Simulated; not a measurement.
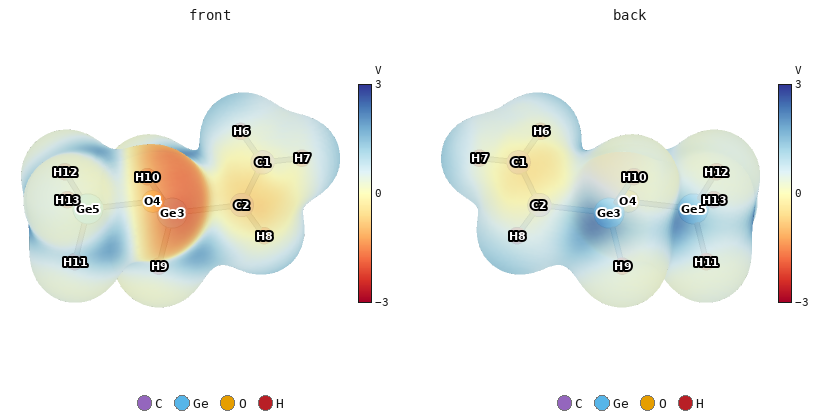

Figure. C2H8Ge2O (SMILES C=[CH][GeH2][O][GeH3]). The molecular electrostatic potential painted on the density surface at 0.004 e/bohr³, seen from the front and from behind; red is negative and blue positive.

Not at a stationary point (largest force 1.6 eV/Å).

Theory: SCF B3LYP, Gaussian basis.

| atom | x (Å) | y (Å) | z (Å) |
| --- | --- | --- | --- |
| C | 2.5635 | 0.7861 | 0.3429 |
| C | 1.9843 | -0.3974 | 0.1463 |
| Ge | 0.1454 | -0.5107 | -0.4040 |
| O | -0.8890 | 0.2687 | 0.8324 |
| Ge | -2.5571 | 0.1287 | 0.1971 |
| H | 2.0086 | 1.7074 | 0.1965 |
| H | 3.6019 | 0.8381 | 0.6535 |
| H | 2.5503 | -1.3109 | 0.2964 |
| H | -0.2466 | -2.0032 | -0.5556 |
| H | -0.0180 | 0.2153 | -1.7645 |
| H | -2.9311 | -1.3654 | 0.0157 |
| H | -2.6701 | 0.8688 | -1.1610 |
| H | -3.5421 | 0.7744 | 1.2045 |

Describe the electrostatic potential map.

Answer. The most negative region (about −1.7 V) lies over O4, the most positive (about +2.1 V) over Ge3 and Ge5. O4 is a likely acceptor of a hydrogen bond.

Cost: the run behind this (13 atoms in its input) needed 26 s of wall time on one thread of Intel Xeon Platinum 8259CL (Skylake/Cascade Lake). The host was shared with other jobs. The program was a development build.
